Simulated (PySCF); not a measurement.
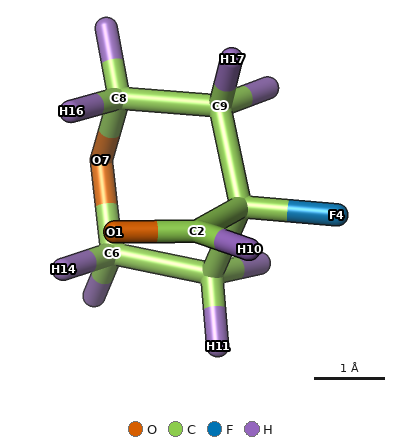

**Figure 1.** The structure as given in the input (stick view, seen at a tilt; atoms are numbered from 1 in the order of the input). Bond lengths as drawn: C–C 1.51 to 1.54 Å, C–F 1.39 Å, C–H 1.09 to 1.11 Å and C–O 1.20 to 1.41 Å.

# C$_{6}$H$_{9}$FO$_{2}$: spin–spin coupling calculation

The run: spin–spin coupling calculation of C$_{6}$H$_{9}$FO$_{2}$. Method and program: PBE0/6-311G** indirect spin-spin coupling, non-relativistic, gas phase (PySCF 2.14.0).

The geometry comes from this level: GFN2-xTB. It belongs to a series of runs on one base structure; here: PBE0/6-311G**; level_shift 0.2. Figures and captions count atoms from 1; the log counts them from 0 in places.

### The input
```
{"job": {"kind": "j", "xc": "PBE0", "basis": "6-311G**", "scf": {"level_shift": 0.2}}, "charge": 0, "multiplicity": 1}
O      1.270993     1.014569     1.642633
C      1.583867     0.967043     0.487587
C      0.779753     0.313732    -0.615904
F      1.507035     0.490810    -1.792185
C      0.603830    -1.193948    -0.386442
C     -0.432087    -1.448366     0.711980
O     -1.662819    -0.834129     0.415575
C     -1.534683     0.564847     0.334719
C     -0.591666     0.978444    -0.798177
H      2.524454     1.413376     0.115335
H      1.558933    -1.649066    -0.120871
H      0.257040    -1.628657    -1.326502
H     -0.639823    -2.517189     0.790723
H     -0.048317    -1.082834     1.675251
H     -2.539140     0.948965     0.148096
H     -1.166688     0.966317     1.289547
H     -0.484407     2.063502    -0.828381
H     -0.995034     0.638900    -1.754640
```

The first line tells a small driver script what to run in PySCF; the rest is the geometry in Å.

Run on 1 CPU thread, shared host.

Run as:
```bash
OMP_NUM_THREADS=1 python <driver script> task.json out
```

### Log
```
final grid: 149616 points
cycle   1  E = -483.6700657642  dE =  1.481e+00  |g| = 1.136e+00  |ddm| = 3.351e+00
cycle   2  E = -483.5193645649  dE =  1.507e-01  |g| = 1.551e+00  |ddm| = 1.758e+00
cycle   3  E = -483.8999772546  dE = -3.806e-01  |g| = 3.061e-01  |ddm| = 7.076e-01
cycle   4  E = -483.9171243128  dE = -1.715e-02  |g| = 6.979e-02  |ddm| = 2.491e-01
cycle   5  E = -483.9181293207  dE = -1.005e-03  |g| = 1.448e-02  |ddm| = 7.655e-02
cycle   6  E = -483.9181633974  dE = -3.408e-05  |g| = 7.555e-03  |ddm| = 1.646e-02
cycle   7  E = -483.9181729533  dE = -9.556e-06  |g| = 2.666e-03  |ddm| = 5.413e-03
cycle   8  E = -483.9181742739  dE = -1.321e-06  |g| = 5.389e-04  |ddm| = 2.240e-03
cycle   9  E = -483.9181743336  dE = -5.974e-08  |g| = 1.700e-04  |ddm| = 7.105e-04
cycle  10  E = -483.9181743413  dE = -7.633e-09  |g| = 3.338e-05  |ddm| = 2.661e-04
cycle  11  E = -483.9181743420  dE = -7.281e-10  |g| = 1.402e-05  |ddm| = 9.309e-05
level shift removed, Fock matrix diagonalised once more
converged SCF energy = -483.9181743420

Indirect spin-spin couplings (Hz)
  i      j    bonds     total        FC       PSO       DSO        SD
  0 O    3 F    3      3.777     2.979     1.760     0.215    -1.178
  0 O    9 H    2     -2.460    -6.053     3.245     0.348         -
  0 O   10 H    4     -0.169    -0.013    -0.163     0.007         -
  0 O   12 H    5     -0.384    -0.401    -0.098     0.115         -
  0 O   13 H    5     -0.629    -0.596     0.282    -0.314         -
  0 O   14 H    5     -0.388    -0.404    -0.098     0.114         -
  0 O   15 H    5     -0.613    -0.582     0.288    -0.319         -
  0 O   16 H    4     -0.168    -0.012    -0.162     0.007         -
  1 C    3 F    2     39.792    40.588    -1.268     0.220     0.252
  1 C    9 H    1    157.511   157.617    -1.359     1.252         -
  1 C   10 H    3      3.093     2.931    -0.150     0.312         -
  1 C   11 H    3      5.460     5.463     0.314    -0.317         -
  1 C   12 H    4     -0.363    -0.285     0.194    -0.272         -
  1 C   13 H    4     -0.228    -0.073    -0.384     0.229         -
  1 C   14 H    4     -0.366    -0.288     0.193    -0.271         -
  1 C   15 H    4     -0.229    -0.070    -0.391     0.232         -
  1 C   16 H    3      3.087     2.925    -0.150     0.312         -
  1 C   17 H    3      5.468     5.472     0.315    -0.318         -
  2 C    3 F    1   -217.802  -260.525    21.446     1.139    20.138
  2 C    9 H    2     14.435    14.639    -0.327     0.123         -
  2 C   10 H    2     -5.599    -5.511    -0.297     0.209         -
  2 C   11 H    2     -6.406    -6.420    -0.253     0.267         -
  2 C   12 H    3      7.623     7.636     0.262    -0.274         -
  2 C   13 H    3      1.181     1.031    -0.118     0.269         -
  2 C   14 H    3      7.646     7.659     0.262    -0.275         -
  2 C   15 H    3      1.247     1.095    -0.122     0.274         -
  2 C   16 H    2     -5.588    -5.500    -0.296     0.208         -
  2 C   17 H    2     -6.402    -6.415    -0.253     0.266         -
  3 F    4 C    2     15.154    16.149    -1.866     0.123     0.747
  3 F    5 C    3      6.812     6.162     0.215    -0.235     0.671
  3 F    6 O    4     -1.145    -1.732     0.457     0.128     0.002
  3 F    7 C    3      6.820     6.172     0.214    -0.236     0.669
  3 F    8 C    2     15.110    16.093    -1.858     0.123     0.752
  3 F    9 H    3      7.173     7.374    -0.419     0.947    -0.730
  3 F   10 H    3      1.945     1.469     0.795    -0.024    -0.294
  3 F   11 H    3      9.419     9.254     0.209     0.605    -0.649
  3 F   12 H    4      3.605     3.653     1.048    -1.206     0.110
  3 F   13 H    4     -1.475    -0.891     0.494    -1.128     0.050
  3 F   14 H    4      3.697     3.748     1.049    -1.211     0.111
  3 F   15 H    4     -1.540    -0.949     0.486    -1.127     0.050
  3 F   16 H    3      1.960     1.483     0.793    -0.021    -0.296
  3 F   17 H    3      9.234     9.062     0.216     0.598    -0.642
  4 C    9 H    3      0.356     0.420     0.143    -0.207         -
  4 C   10 H    1    121.092   119.275     0.706     1.111         -
  4 C   11 H    1    126.605   124.893     0.560     1.152         -
  4 C   12 H    2     -1.729    -1.640    -0.091     0.002         -
  4 C   13 H    2     -1.790    -1.745    -0.129     0.085         -
  4 C   14 H    4     -0.660    -0.568     0.268    -0.360         -
  4 C   15 H    4      0.859     0.876     0.054    -0.071         -
  4 C   16 H    3      4.463     4.566     0.279    -0.382         -
  4 C   17 H    3      2.002     1.967    -0.104     0.139         -
  5 C    9 H    4     -0.222    -0.161     0.215    -0.277         -
  5 C   10 H    2     -0.785    -0.845    -0.002     0.061         -
  5 C   11 H    2     -5.637    -5.572    -0.130     0.065         -
  5 C   12 H    1    134.416   133.286     0.035     1.095         -
  5 C   13 H    1    132.741   131.612    -0.086     1.215         -
  5 C   14 H    3      8.891     9.035     0.415    -0.559         -
  5 C   15 H    3      2.213     2.216    -0.149     0.146         -
  5 C   17 H    4     -0.265    -0.239     0.091    -0.116         -
  6 O   10 H    3     -2.621    -2.837    -0.011     0.228         -
  6 O   11 H    3     -0.425    -0.321    -0.053    -0.052         -
  6 O   12 H    2    -10.950   -10.345    -0.614     0.009         -
  6 O   13 H    2     -2.219    -1.803    -0.464     0.048         -
  6 O   14 H    2    -10.958   -10.352    -0.614     0.009         -
  6 O   15 H    2     -2.202    -1.786    -0.463     0.047         -
  6 O   16 H    3     -2.641    -2.857    -0.012     0.228         -
  6 O   17 H    3     -0.450    -0.346    -0.050    -0.054         -
  7 C    9 H    4     -0.226    -0.164     0.216    -0.277         -
  7 C   11 H    4     -0.265    -0.239     0.092    -0.118         -
  7 C   12 H    3      8.881     9.025     0.415    -0.559         -
  7 C   13 H    3      2.169     2.173    -0.147     0.142         -
  7 C   14 H    1    134.374   133.243     0.035     1.095         -
  7 C   15 H    1    132.685   131.557    -0.089     1.217         -
  7 C   16 H    2     -0.770    -0.829    -0.001     0.060         -
  7 C   17 H    2     -5.651    -5.588    -0.129     0.066         -
  8 C    9 H    3      0.349     0.413     0.144    -0.207         -
  8 C   10 H    3      4.475     4.578     0.279    -0.382         -
  8 C   11 H    3      1.991     1.956    -0.103     0.138         -
  8 C   12 H    4     -0.654    -0.562     0.266    -0.358         -
  8 C   13 H    4      0.862     0.880     0.058    -0.076         -
  8 C   14 H    2     -1.681    -1.591    -0.090     0.000         -
  8 C   15 H    2     -1.778    -1.735    -0.128     0.085         -
  8 C   16 H    1    121.168   119.351     0.706     1.111         -
  8 C   17 H    1    126.630   124.918     0.560     1.153         -
  9 H   11 H    4      1.471     1.707     1.281    -1.517         -
  9 H   12 H    5     -0.399    -0.169     1.173    -1.403         -
  9 H   13 H    5     -0.341    -0.130     0.785    -0.996         -
  9 H   14 H    5     -0.406    -0.175     1.174    -1.404         -
  9 H   15 H    5     -0.352    -0.139     0.789    -1.002         -
  9 H   17 H    4      1.468     1.704     1.284    -1.520         -
 10 H   11 H    2    -12.168   -12.191     1.635    -1.612         -
 10 H   12 H    3      1.634     1.645     0.169    -0.181         -
 10 H   13 H    3      2.108     2.011    -0.222     0.319         -
 10 H   14 H    5      0.308     0.622     1.535    -1.849         -
 10 H   15 H    5     -0.230    -0.029     0.853    -1.054         -
 10 H   16 H    4      1.389     1.686     1.550    -1.847         -
 10 H   17 H    4     -0.620    -0.381     1.274    -1.513         -
 11 H   12 H    3      4.540     4.509    -0.106     0.137         -
 11 H   13 H    3     10.255    10.644     1.998    -2.387         -
 11 H   14 H    5      0.285     0.497     0.900    -1.113         -
 11 H   15 H    5     -0.251     0.014     1.258    -1.523         -
 11 H   16 H    4     -0.623    -0.384     1.273    -1.512         -
 12 H   13 H    2    -11.675   -11.547     1.585    -1.713         -
 12 H   15 H    4     -0.684    -0.370     1.321    -1.636         -
 12 H   16 H    5      0.309     0.624     1.534    -1.848         -
 12 H   17 H    5      0.286     0.496     0.888    -1.099         -
 13 H   14 H    4     -0.682    -0.368     1.317    -1.631         -
 13 H   15 H    4      0.523     0.168    -1.987     2.342         -
 13 H   16 H    5     -0.234    -0.031     0.865    -1.068         -
 13 H   17 H    5     -0.253     0.012     1.259    -1.524         -
 14 H   15 H    2    -11.736   -11.609     1.579    -1.705         -
 14 H   16 H    3      1.675     1.685     0.164    -0.174         -
 14 H   17 H    3      4.452     4.424    -0.089     0.117         -
 15 H   16 H    3      2.045     1.952    -0.208     0.301         -
 15 H   17 H    3     10.257    10.646     1.999    -2.388         -
 16 H   17 H    2    -12.177   -12.201     1.635    -1.611         -
```

### Results in brief

```tsv
quantity	value
outcome	converged
total energy	−483.918174 hartree
HOMO	−7.42 eV
LUMO	−1.14 eV
dipole moment	0.75 D
wall time	89 s
peak memory	0.97 GiB
```

### Remarks

Settings chosen away from the usual ones: PBE0/6-311G**; level_shift 0.2.

Hardware: one thread of Arm Neoverse N1. The machine was shared with other jobs.
